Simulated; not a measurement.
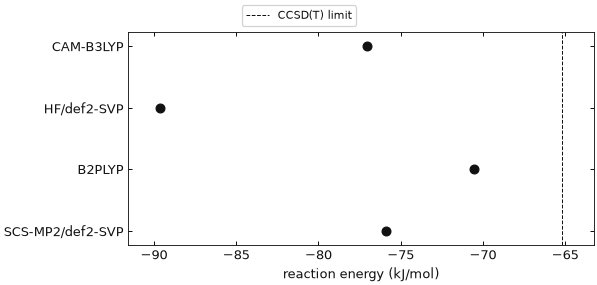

Electronic reaction energy of C₂H₉SbSi ([CH3][Sb]([CH3])[SiH3]) + SnH₂OF₂ ([OH][SnH]([F])[F]) → SnSiH₄OF₂ ([F][SnH]([F])[O][SiH3]) + C₂H₇Sb ([CH3][SbH][CH3]) (SMILES in brackets) at several levels (functionals in def2-TZVPP unless a basis is named), isolated molecules at PBE0-D4 triple-zeta geometries, minima by their frequencies, no zero-point or thermal terms. The line is frozen-core CCSD(T) at the basis limit (MP2 extrapolated from triple and quadruple zeta, plus CCSD(T) less MP2 in a smaller set). B2PLYP holds a correlation term that converges slowly with the basis, so part of the distance to the limit is basis error. No dispersion term is added to B2PLYP. The distance of HF/def2-SVP and SCS-MP2/def2-SVP to the limit includes basis error. Core potentials past Kr.

Which level comes closest to the line (CCSD(T) limit), and which misses most?

Answer. Closest B2PLYP (−70.5 kJ/mol), against −65.2 kJ/mol; farthest HF/def2-SVP (−89.6 kJ/mol).

What range do the values span, the line included?

Answer. From −89.6 kJ/mol (HF/def2-SVP) to −65.2 kJ/mol (CCSD(T) limit).

Known limits of this run: outer-core shells are correlated without core-valence functions, which makes the correlated values less sure; spin-orbit coupling is left out, and with Sn and Sb it can shift these values; one conformer of each flexible molecule.
